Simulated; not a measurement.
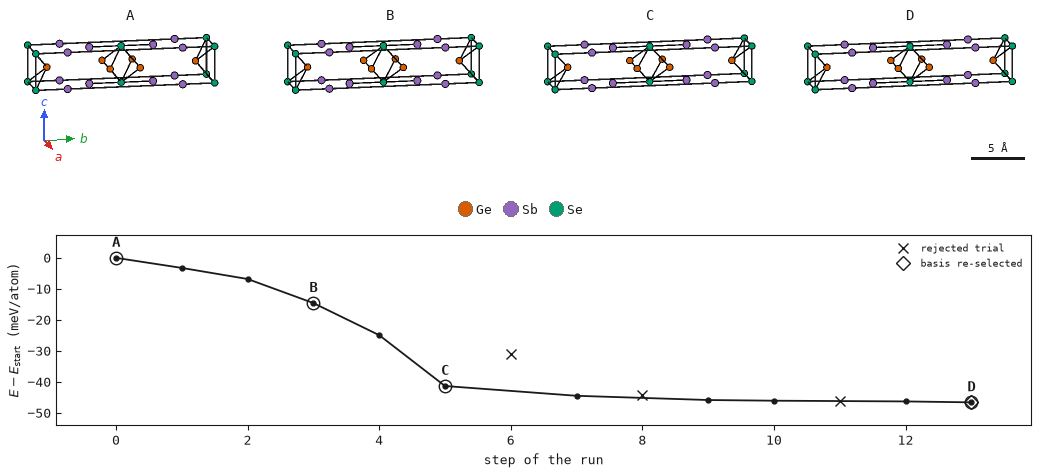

Frames of a relaxation of solid Ge$_{2}$Sb$_{2}$Se (a generated structure, set up in Cmmm) (coarse preliminary run), marked on the history of the run. Style: ball-and-stick. Shown: the conventional cell (2 times the calculation's cell), slightly off an axis. Lengths and directions refer to the drawn axes.

Level of theory: DFT PBE, scalar-relativistic, plane waves, PAW.

Input
```yaml
crystal:
  lattice:
    - [1.9917132668, -8.6311679666, 0.0]
    - [1.9917132668, 8.6311679666, 0.0]
    - [0.0, 0.0, 3.5442329787]
  atoms:
    - { symbol: Ge, position: [0.5842544006, 0.4157455994, 0.5] }
    - { symbol: Ge, position: [0.4157455994, 0.5842544006, 0.5] }
    - { symbol: Sb, position: [0.8216513627, 0.1783486373, 0.0] }
    - { symbol: Sb, position: [0.1783486373, 0.8216513627, 0.0] }
    - { symbol: Se, position: [0.0, 0.0, 0.0] }
basis:
  ecutwfc: 420
kpoints:
  mp_grid: { grid: [4, 4, 6] }
hamiltonian:
  xc: pbe
scf:
  occupations: { method: gaussian, width: 0.1 }
  lower_state_search: "off"
output:
  forces: true
  stress: true
  eigenvalues: true
relax:
  adjacent_minimum: "off"
  f_tol: 0.04
  max_steps: 70
  cell: { stress_tol: 0.4 }
```

Launched with:
```bash
dft run input.yaml --threads 1 --pin off --max-ram 2560MiB --backend cpu --events-out ev --progress --plain --runs-dir out
```

Q: Describe the path.

A: The largest moves relative to the cell, 0.17 Å, are those of Sb3 and Sb4. Sb3 goes along +b. By element the largest moves are Sb 0.17 Å, Ge 0.11 Å. Se stays in place. Cell: a 3.983 → 3.674 Å (−7.8 %), b 17.262 → 19.029 Å (+10.2 %), c 3.544 → 3.439 Å (−3.0 %). Volume −1.4 %. Near-neighbour distances that change, for instance: Sb3–Se5 3.079 → 3.565 Å, Ge1–Se5 3.037 → 2.925 Å. The space group stays Cmmm (No. 65). Over 9 accepted moves (13 points after the start) the energy falls by 46.6 meV per atom. Largest force component: 0.17 eV/Å at the start, 0.02 eV/Å at the end. The pressure goes from 0.11 to 0.02 GPa. The line search rejected the trial steps at points 6, 8, 11 of the run, counted from 0. At 1 point the geometry stayed and the basis and grid were re-selected for the new cell (energy shift of 0.3 meV per atom at most each time). The run took 77 s on 1 thread of Intel(R) Xeon(R) 6975P-C (Granite Rapids) (shared host), peak memory 0.53 GiB. Energy changes below include the shifts from bases selected anew. From step 0 to 3: Sb atoms move most (0.11 Å), volume −0.6 %, energy −14.6 meV per atom. From step 3 to 5: Ge atoms move most (0.08 Å), volume −1.8 %, energy −26.7 meV per atom. From step 5 to 13: Ge atoms move most (0.08 Å), volume +1.1 %, energy −5.3 meV per atom.
